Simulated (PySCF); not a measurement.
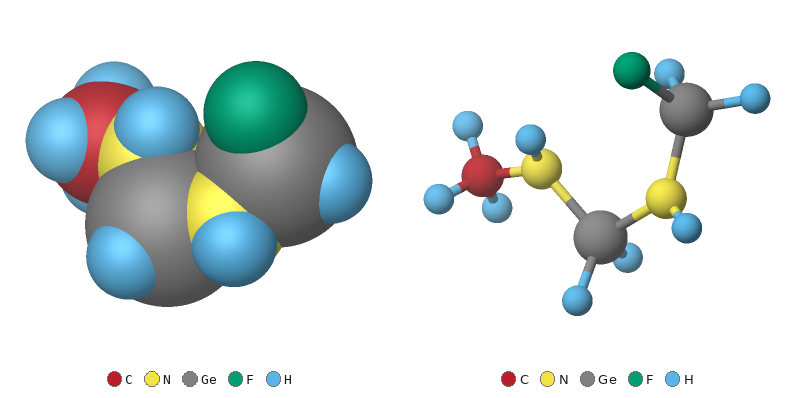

Both panels show the same species.

The computed structure is the end point of a GFN2-xTB optimisation. No frequency run is at hand to confirm it as a minimum.

Describe the molecule.

The molecule is CH9FGe2N2. SMILES: `C[NH][GeH2][NH][GeH2][F]`. This geometry has C1 symmetry. Coordination, clear cases only: 1 C tetrahedral; 2 Ge tetrahedral; 1 N trigonal planar.

The parts below concern this one geometry. Atoms keep their numbers from picture to picture.

Geometry

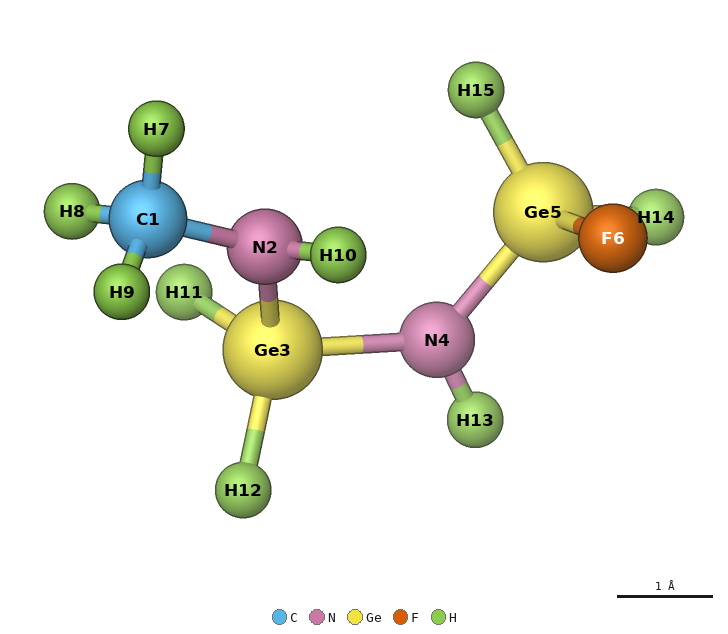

No frequency run is at hand to confirm it as a minimum.

Give the bond lengths.

```
   bond  length (Å)
  C1–N2       1.453
  C1–H7       1.091
  C1–H8       1.090
  C1–H9       1.095
 N2–Ge3       1.805
 N2–H10       1.013
 Ge3–N4       1.820
Ge3–H11       1.509
Ge3–H12       1.523
 N4–Ge5       1.790
 N4–H13       1.008
 Ge5–F6       1.765
Ge5–H14       1.500
Ge5–H15       1.487
```

Quadrupole coupling

No frequency run is at hand to confirm it as a minimum. Electric field gradients from the ground-state density, B3LYP/pcJ-1 (pcSseg-1 on Ge) (PySCF 2.14.0), non-relativistic apart from any core potentials.

Give the largest field-gradient component, the quadrupole coupling constant and the asymmetry for 14N at N2 (Q = 20.44 mb), 73Ge at Ge3 (Q = −196 mb), 14N at N4 (Q = 20.44 mb), 73Ge at Ge5 (Q = −196 mb), 2H at H7 (Q = 2.86 mb), 2H at H8 (Q = 2.86 mb), 2H at H9 (Q = 2.86 mb), 2H at H10 (Q = 2.86 mb).

```json
{"atom": "N2", "V_zz (a.u.)": "−1.086", "e²qQ/h (MHz)": "−5.21", "η": "0.24"}
{"atom": "Ge3", "V_zz (a.u.)": "0.876", "e²qQ/h (MHz)": "−40.4", "η": "0.71"}
{"atom": "N4", "V_zz (a.u.)": "−0.875", "e²qQ/h (MHz)": "−4.20", "η": "0.19"}
{"atom": "Ge5", "V_zz (a.u.)": "1.830", "e²qQ/h (MHz)": "−84.3", "η": "0.64"}
{"atom": "H7", "V_zz (a.u.)": "0.293", "e²qQ/h (MHz)": "0.197", "η": "0.05"}
{"atom": "H8", "V_zz (a.u.)": "0.295", "e²qQ/h (MHz)": "0.198", "η": "0.07"}
{"atom": "H9", "V_zz (a.u.)": "0.287", "e²qQ/h (MHz)": "0.193", "η": "0.05"}
{"atom": "H10", "V_zz (a.u.)": "0.388", "e²qQ/h (MHz)": "0.261", "η": "0.20"}
```

Electronic properties

No frequency run is at hand to confirm it as a minimum. Level of theory: B3LYP/pcJ-1 (pcSseg-1 on Ge), gas phase (PySCF 2.14.0).

Computed properties:

- dipole moment: 1.93 D
- HOMO energy (Kohn–Sham orbital): −6.52 eV
- LUMO energy (Kohn–Sham orbital): 0.39 eV
- HOMO–LUMO gap: 6.91 eV

Spin–spin coupling

No frequency run is at hand to confirm it as a minimum. Properties computed with B3LYP/pcJ-1 (pcSseg-1 on Ge) indirect spin-spin coupling, non-relativistic, gas phase (PySCF 2.14.0). Isotopes: 13C, 19F, 1H, 15N.

Give the spin–spin coupling constants of these pairs, with the number of bonds between them: N2/H10, N4/H13, N2/H7, N2/H11.

```tsv
pair	bonds apart	J (Hz)
N2, H10	1	−76.0
N4, H13	1	−82.0
N2, H7	2	−2.5
N2, H11	2	−14.9
```

The geometry is semi-empirical. Around Ge such bond lengths and angles can be off by a tenth of an ångström or more and by several degrees, and values that hang on the shape move with them.

Timing: the PySCF run behind this (15 atoms in its input) needed 4.7 min of wall time on one thread (processor not recorded).
